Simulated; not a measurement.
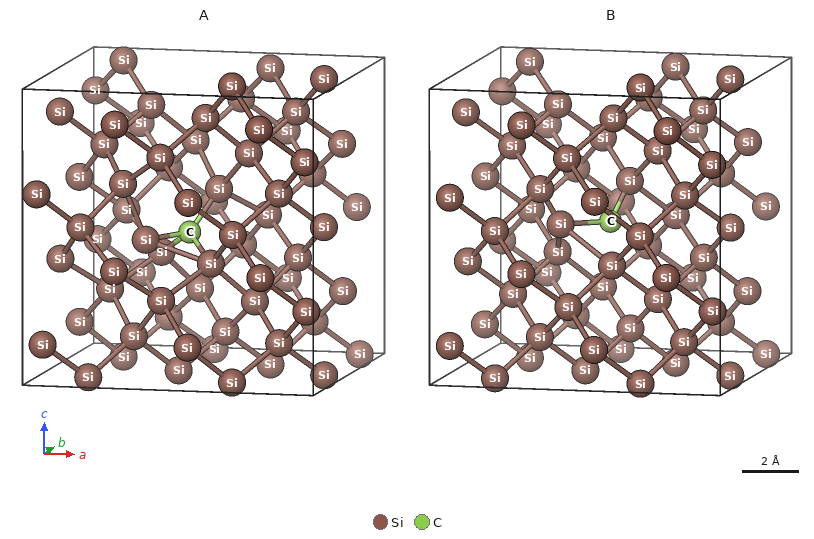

Two geometries of a defect cell of composition Si64C (cell charge +1), drawn at one scale. One is the start of a relaxation, the other its converged end. A ball-and-stick model of the cell of the calculation (origin shifted), seen slightly off an axis.

The calculation used DFT, PBEsol, PAW, plane waves. Settings: plane-wave cutoff 420 eV; k-point mesh 1 × 1 × 1; mesh shifted by (0.25, 0.25, 0.25); collinear spin; atoms relaxed in a fixed cell; force threshold 0.03 eV/Å; at most 80 steps.

Question: Which one is relaxed?

Answer: Structure A is the relaxed one. After 7 geometry steps the energy has fallen by 9.717 eV per cell of the calculation. Largest force component: 26 eV/Å at the start, 0.024 eV/Å at the end. The largest move is that of the C atom, 0.68 Å along [−1 −1 −1]. Largest moves by element: C 0.68 Å, Si 0.64 Å. The cell stays as it was. Near-neighbour distances that change, for instance: Si–Si 3.446 → 2.702 Å, Si–Si 1.603 → 2.330 Å, C–Si 2.560 → 1.965 Å, C–Si 1.648 → 1.943 Å. Among the angles between lasting bonds that change: Si–Si–Si 89.8° → 65.1°, Si–Si–Si 88.2° → 65.2°, Si–Si–C 85.1° → 101.9°.

Limits of the set-up: the cell is charged, on a uniform background, and energies carry no finite-size correction.

Time and hardware: the PBEsol relaxation behind this (65 atoms in its input) needed 3.8 min (wall time) on 7 threads of Arm Neoverse V2. The command was `dft run in.yaml --threads 7 --pin off --max-ram 26600MiB --runs-dir r --events-out ev --progress --plain`. The host was shared, and the program was a development build.
